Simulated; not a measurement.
# Run report: Rf, atomic calculation

- system: the neutral rutherfordium atom in the configuration [Rn] 5f14 6d2 7s2 (high spin).
- method: scalar-relativistic Kohn-Sham, Slater X-alpha with alpha = 0.841, spin-polarised, spherical densities, finite nucleus (the in-house radial solver)

### The program's output
```
1s      1   1.0000       -5801.77554584
2s      1   1.0000       -1142.05451706
2p      1   3.0000        -900.76653881
3s      1   1.0000        -299.84622075
3p      1   3.0000        -234.58552768
3d      1   5.0000        -188.47195690
4s      1   1.0000         -81.93494526
4p      1   3.0000         -60.69669835
4d      1   5.0000         -43.09530214
4f      1   7.0000         -25.76001477
5s      1   1.0000         -19.49008389
5p      1   3.0000         -12.56151008
5d      1   5.0000          -6.38729812
5f      1   7.0000          -0.74825166
6s      1   1.0000          -2.92443601
6p      1   3.0000          -1.29797989
6d      1   2.0000          -0.11990732
7s      1   1.0000          -0.24706031
1s      2   1.0000       -5801.77568910
2s      2   1.0000       -1142.05330938
2p      2   3.0000        -900.76547751
3s      2   1.0000        -299.84615398
3p      2   3.0000        -234.58547591
3d      2   5.0000        -188.47148700
4s      2   1.0000         -81.93424758
4p      2   3.0000         -60.69600038
4d      2   5.0000         -43.09447546
4f      2   7.0000         -25.75937336
5s      2   1.0000         -19.48887724
5p      2   3.0000         -12.56062349
5d      2   5.0000          -6.38602445
5f      2   7.0000          -0.73879514
6s      2   1.0000          -2.90684889
6p      2   3.0000          -1.26040390
6d      2   0.0000          -0.05987665
7s      2   1.0000          -0.18711165
Etot -38580.49905692928
Ekin 48242.85069158516
Encl -100221.64772341854
Eh 14111.682598693505
Exc -713.3846237894031
err 1.5445211077364427e-08
it 15
```

### Slater integrals of the outer shells (hartree)

```tsv
integral	value
F0(6d,6d)	0.3506
F2(6d,6d)	0.1768
F4(6d,6d)	0.1145
F0(6d,7s)	0.3100
G2(6d,7s)	0.1282
F0(6d,5f)	0.4567
F2(6d,5f)	0.1190
F4(6d,5f)	0.0573
G1(6d,5f)	0.0517
G3(6d,5f)	0.0406
G5(6d,5f)	0.0310
F0(6d,6p)	0.4313
F2(6d,6p)	0.1868
G1(6d,6p)	0.1953
```

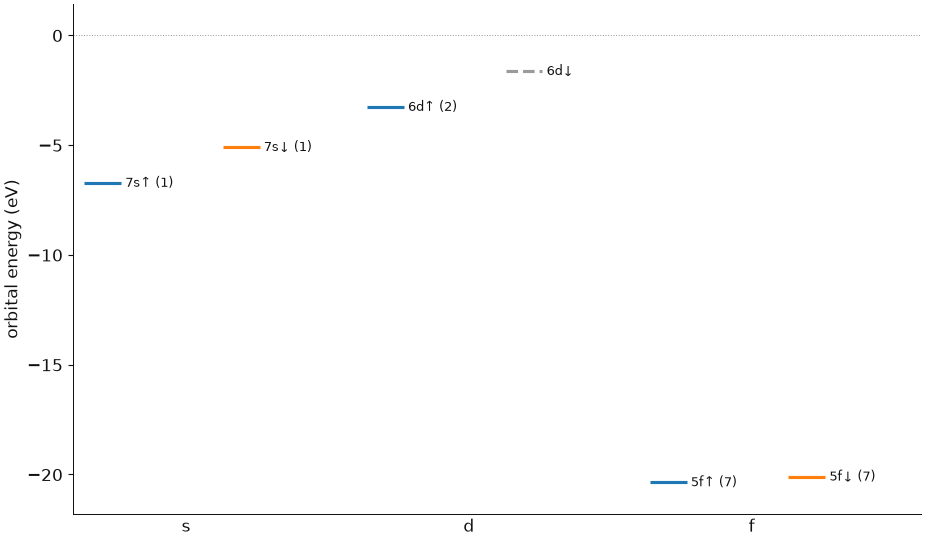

The outer levels are drawn (occupations in brackets, up spins at the left of each column and down spins at the right, empty levels dashed). The highest occupied level is 6d up at −3.26 eV. The highest 3 occupied levels, from the top down, are 6d up (−3.26 eV), 7s down (−5.09 eV), 7s up (−6.72 eV). The lowest empty level drawn is 6d down at −1.63 eV. The largest exchange splitting (down less up) among the shells drawn in both spins is that of 6d, 1.63 eV.

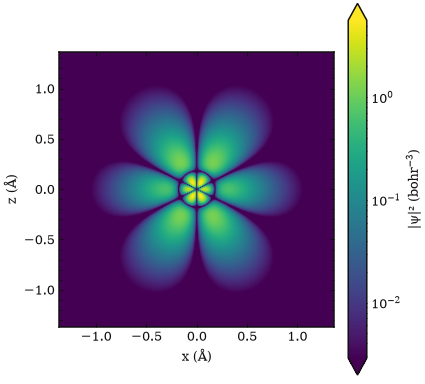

One occupied orbital of down spin is shown. In the xz plane through the nucleus, the colour gives |ψ|² on a logarithmic scale. (1 bohr = 0.529 Å.) The radial function comes from the spherical calculation and is multiplied by a real spherical harmonic; the overall sign is chosen so that the largest lobe of P(r) is positive; at the scalar-relativistic level it is the large component. It is 5f(xz²) of down spin. It has the nodal plane yz and two cones about z and 1 radial node, at r = 0.341 bohr. The outermost maximum of P² lies at 0.734 bohr, ⟨r⟩ = 0.920 bohr, 90 % of the charge lies within 1.44 bohr, and the eigenvalue is −20.1 eV, with 7 electrons in the shell for this spin.

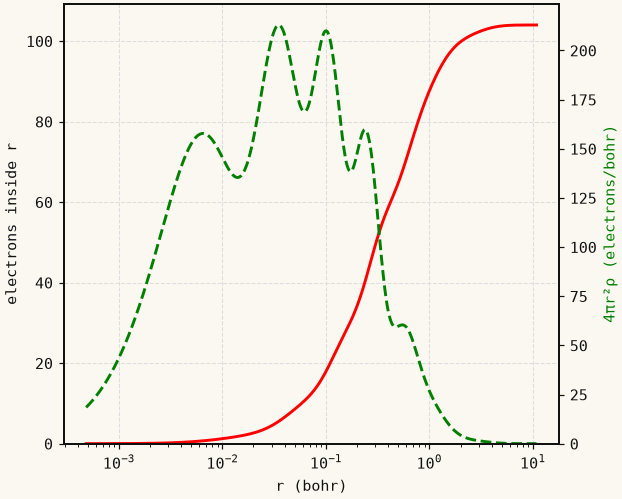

The number of electrons inside radius r (solid) and the radial density 4πr²ρ (dashed). The count levels off at 104 electrons. Half of them lie within 0.323 bohr, 90 % within 1.29 bohr and 99 % within 3.55 bohr. The radial density has minima at 0.0141, 0.0623, 0.173 and 0.475 bohr, where the count stands at 1.8, 10.7, 30.4 and 63.3; these part the shells that the density resolves.

### Input
```
Z 104
configuration [Rn] 5f14 6d2 7s2
relativity scalar-relativistic
functional xalpha 0.841
spin polarised
nucleus finite rms 5.9532 fm
c 137.035999084
```

Energies in input and log are in hartree, lengths in bohr (the nuclear radius in fm).

### Key numbers

- outcome: converged
- total energy: −38580.4991 hartree
- kinetic energy: 48242.8507 hartree
- electron–nucleus energy: −100221.6477 hartree
- Hartree energy: 14111.6826 hartree
- exchange–correlation energy: −713.384624 hartree
- radius at density 0.001 e/bohr³: 4.86 bohr
- SCF iterations: 15
- hardware: 1 CPU thread, shared host

Time and hardware: the run behind this took 0.4 s (wall time) on one thread (processor not recorded).
